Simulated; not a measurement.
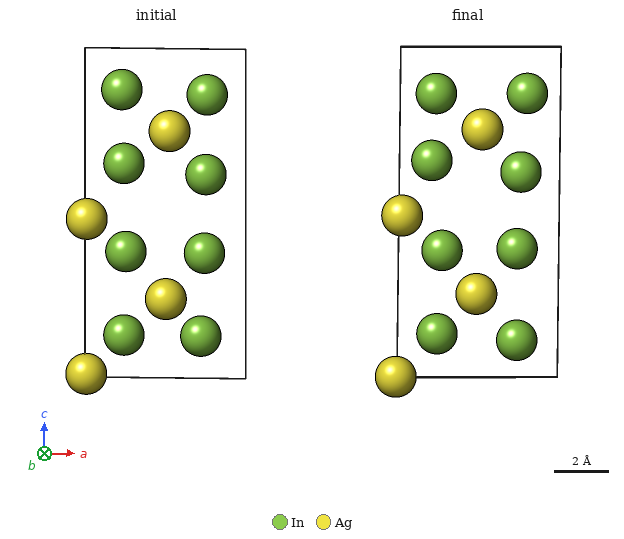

The structure of crystalline In₂Ag (a generated structure, set up in P1) (coarse preliminary run) before (left) and after (right) a relaxation, at one scale.

A spheres-only model of the cell of the calculation, seen along the b axis.

These are results of DFT PBE, scalar-relativistic, plane waves, PAW, not measurements. (plane-wave cutoff 420 eV; k-point mesh 4 × 4 × 2; occupations gaussian; smearing width 0.2 eV; no spin polarisation; cell and atoms relaxed; force threshold 0.025 eV/Å; at most 60 steps)

What changed between the two?

The run was cut off at its time limit before the relaxation converged, so the last structure is only a point on the way. Over 2 geometry steps the energy falls by 218 meV per atom. Largest force component: 4.1 eV/Å at the start, 0.51 eV/Å at the end. The pressure goes from 3.11 to 0.26 GPa. An In atom moves most relative to the cell: 0.27 Å roughly along [−2 −1 0]. By element the largest moves are In 0.27 Å, Ag 0.19 Å. The drawn cell changes as follows: a 6.015 → 6.005 Å (−0.2 %), b 6.062 → 6.041 Å (−0.4 %), c 12.326 → 12.369 Å (+0.4 %), α 88.3° → 88.8°, β 90.7° → 89.3°; the volume changes by −0.2 %. Near-neighbour distances that change, for instance: Ag–In 2.222 → 2.576 Å, Ag–In 2.920 → 2.617 Å, Ag–In 2.308 → 2.601 Å, Ag–In 3.108 → 2.839 Å. Among the angles between lasting bonds that change: Ag–In–Ag 162.0° → 153.8°, Ag–In–Ag 174.1° → 166.2°, In–Ag–In 109.8° → 102.6°. The space group stays P1 (No. 1).

The PBE cell relaxation behind this (12 atoms in its input) was stopped at its time limit after 9.1 min of wall time on one thread of Intel Xeon at 2.5 GHz (Skylake/Cascade Lake), with a peak memory of 1.1 GiB. Launch command: `dft run input.yaml --threads 1 --pin off --max-ram 2560MiB --backend cpu --events-out ev --progress --plain --runs-dir out`. The host was shared with other jobs. The program was a development build.
